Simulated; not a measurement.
BHCl3F: several calculations on one system

### Relaxation

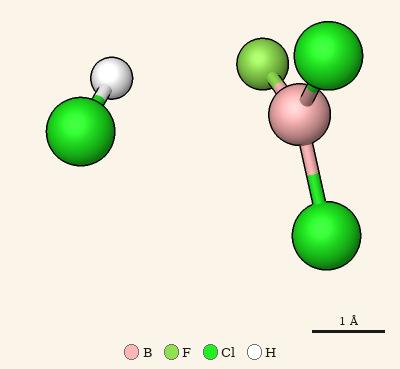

Starting structure of BHCl3F. The picture is a ball-and-stick view, seen from a free direction.

The run was meant to prepare an end point of a later path (reaction) calculation, from a guessed geometry; whether the relaxed structure still is that end point isn't judged here.

These are results of RHF/def2-SVP, not measurements.

Input
```yaml
crystal:
  periodic: [false, false, false]
  atoms:
    - { symbol: B, position_ang: [0.002452, 0.261077, -0.090757] }
    - { symbol: F, position_ang: [0.008848, 0.371914, 1.217997] }
    - { symbol: Cl, position_ang: [1.525805, 0.305789, -0.942269] }
    - { symbol: Cl, position_ang: [-1.531263, 0.203076, -0.92216] }
    - { symbol: Cl, position_ang: [0.062925, -2.610661, 0.988742] }
    - { symbol: H, position_ang: [0.068534, -1.645896, 1.890046] }
basis:
  gaussian: { orbitals: def2-SVP }
hamiltonian:
  xc: hf
relax:
  f_tol: 0.03
  max_steps: 50
```

Run as
```bash
dft run input.yaml --threads 1 --pin off --max-ram 2048MiB --backend cpu --events-out ev --progress --plain --runs-dir out
```

What does the optimiser find from here?

Answer. The atom that moves furthest after the best rigid fit is H6 (0.46 Å). By element the largest moves are H 0.46 Å, Cl 0.31 Å, B 0.21 Å, F 0.19 Å. Among the contacts that change: Cl5–H6 1.320 → 1.272 Å, B1–F2 1.313 → 1.303 Å. After 6 geometry steps the energy has fallen by 13.3 kJ/mol. Largest force component: 1.3 eV/Å at the start, 0.014 eV/Å at the end. The run took 17 s on 1 thread of Intel(R) Xeon(R) Platinum 8259CL CPU @ 2.50GHz (Skylake/Cascade Lake), on a shared host, peak memory 0.19 GiB.

Final geometry:

```xyz
6

B    -0.0048    0.4337   -0.2014
F     0.0005    0.5137    1.0992
Cl    1.5191    0.4448   -1.0555
Cl   -1.5370    0.3660   -1.0383
Cl    0.0862   -2.8485    1.1840
H     0.0733   -2.0245    2.1536
```

The end point in the same view:

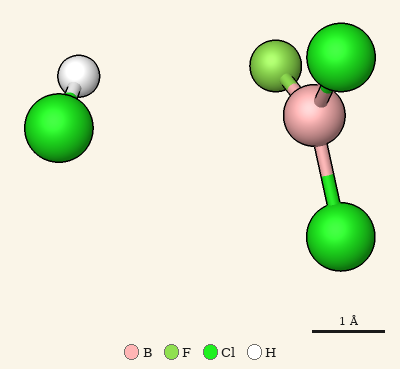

Limits of the set-up: Hartree-Fock leaves out electron correlation.

### Relaxation

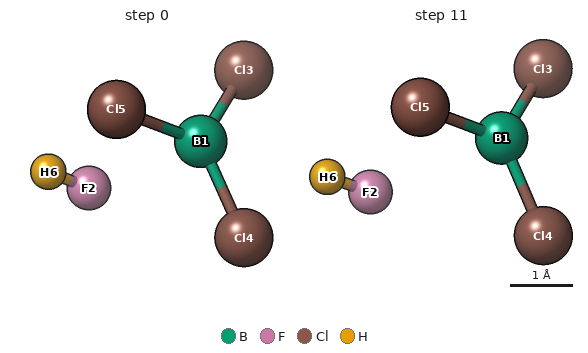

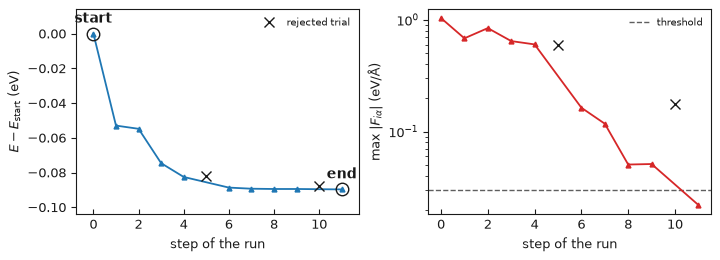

First and last geometry of a relaxation of BHCl3F, with the history of the run. The picture is a ball-and-stick view, seen from a free direction.

The run was meant to prepare an end point of a later path (reaction) calculation, from a guessed geometry; whether the relaxed structure still is that end point isn't judged here.

Computed with RHF/def2-SVP. Settings: no spin polarisation; force threshold 0.03 eV/Å; at most 50 steps.

### Read the history and describe the run.

It converged. Over 9 accepted moves (11 points after the start) the energy falls by 0.090 eV. The largest force component goes from 1 to 0.022 eV/Å. The line search rejected the trial steps at points 5, 10 of the run, counted from 0. The largest move after the best rigid fit is that of H6, 0.32 Å. Largest moves by element: H 0.32 Å, F 0.25 Å, Cl 0.18 Å, B 0.17 Å. Some distances before and after: B1–Cl5 1.825 → 1.760 Å, F2–H6 0.910 → 0.902 Å, B1–Cl3 1.742 → 1.746 Å. Cost: 28 s on 1 thread of Intel(R) Xeon(R) Platinum 8259CL CPU @ 2.50GHz (Skylake/Cascade Lake), with other jobs on the host, peak memory 0.18 GiB.

Limits of the set-up: the start holds two separate molecules, 2.5 Å apart at their closest, whose relative position is a soft coordinate and is computed without a dispersion correction; Hartree-Fock leaves out electron correlation.

### Path

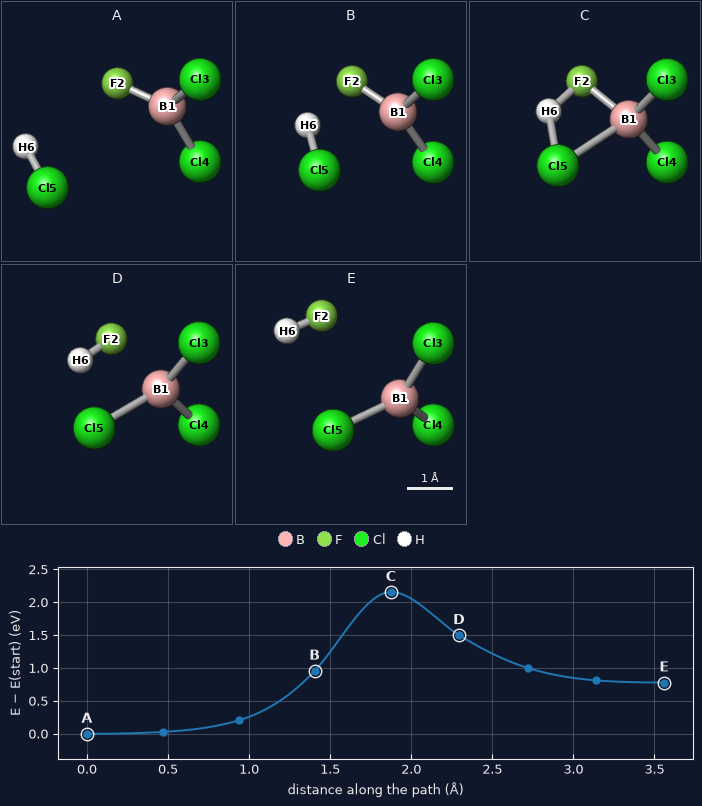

NEB run on BHCl₃F, made up at the start of BCl$_{2}$F and HCl. Images are numbered from 0 (start) to 8 (end). Frames A to E are images 0, 3, 4, 5, 8. Style: ball-and-stick. Shown from a free direction.

Theory: RHF/def2-SVP. Run with 7 movable images; climbing image; force threshold 0.05 eV/Å; iteration limit 60; starting path through a guess of the saddle point.

Read off the barrier and say what moves.

The highest point, image 4, lies 2.16 eV above the start and 1.38 eV above the end; the end is at +0.78 eV relative to the start. Breaking: B1–F2 (1.30 → 1.52 at the top → 2.94 Å), Cl5–H6 (1.27 → 1.56 at the top → 3.02 Å). Forming: B1–Cl5 (3.56 → 2.07 at the top → 1.76 Å), F2–H6 (2.75 → 1.14 at the top → 0.90 Å). The band converged in 30 iterations. The largest component of the band force went from 5.8 to 0.013 eV/Å. The climbing image converged on the top of the path. Its vibrational analysis gives one imaginary mode (1504i cm⁻¹), as a transition state must have.

Limits of the set-up: the start holds two separate molecules, 2.7 Å apart at their closest, whose relative position is a soft coordinate and is computed without a dispersion correction; Hartree-Fock leaves out electron correlation.
